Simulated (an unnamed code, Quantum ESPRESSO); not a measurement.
# BP(110), H on both faces: the gap along the path at a withheld member of a series

Method. Quantum ESPRESSO 7.5, PBE, GBRV ultrasoft. All atoms relax in a periodic cell with 16 Å of vacuum in the starting cell; runs with a sawtooth field of 0 and 0.1 V/Å and a dipole correction follow on the relaxed atoms, and bands along a path. Fermi-Dirac smearing of 0.002 Ry. The slabs take the lattice constants of the bulk relaxed by the same program. The series steps the number of layers.

```tsv
number of layers	gap along the path (eV)
3 layers	2.475
4 layers	2.124
5 layers	1.906
6 layers	1.787
7 layers	1.695
9 layers	1.574
11 layers	1.492
```

**Question.** What is the gap along the path at 8 layers?

**Fit.** The rows at 7 layers and 9 layers give a slope of (1.574 − (1.695))/(9 − (7)) = −0.0605, so a straight line gives 1.635 eV. A parabola through these and the row at 6 layers gives 1.624 eV.

**The withheld run.** 1.635 eV. The line misses by 0.000 and the parabola by −0.011 eV. The line does better here.

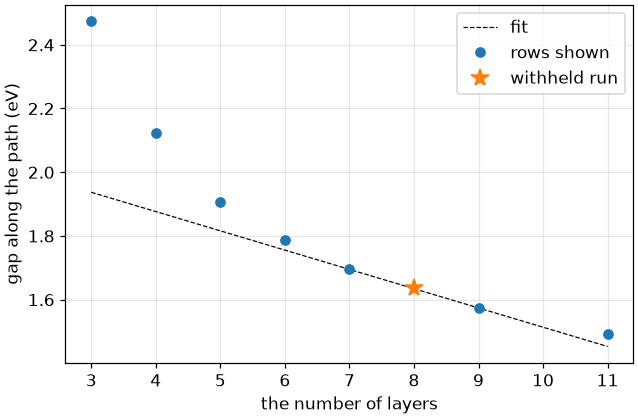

The rows shown, the fit and the withheld run.

**Limits.** Semilocal gaps are too small; no spin-orbit coupling; every broken bond is capped, which crowds large atoms; the ions are held in the field.

Wall times in the study that this comes from, which may hold more runs than are used here (PBE, 10 to 26 atoms), all on 4 MPI ranks of Arm Neoverse V2, shared host:

| program | run | k-mesh | cutoff | runs | wall time |
| --- | --- | --- | --- | --- | --- |
| Quantum ESPRESSO's pw.x | relaxation of atoms | 4×6×1 | 40 Ry | 8 | 2 to 16 min each |
| Quantum ESPRESSO's pw.x | SCF | 4×6×1 | 40 Ry | 16 | 16 s to 2.1 min each |
| Quantum ESPRESSO's pp.x | post-processing | – | – | 16 | 0.9 to 1.1 s each |
| Quantum ESPRESSO's pw.x | bands at fixed density | – | 40 Ry | 8 | 54 s to 7 min each |

Each time is that of one step. Some steps read the files of earlier runs, which need not all be listed here.

[Logs are printed without paths, hosts, clocks, repeated set-up lines and the standing remarks that a program may print on its own settings, such as how far it seeks lower states.]
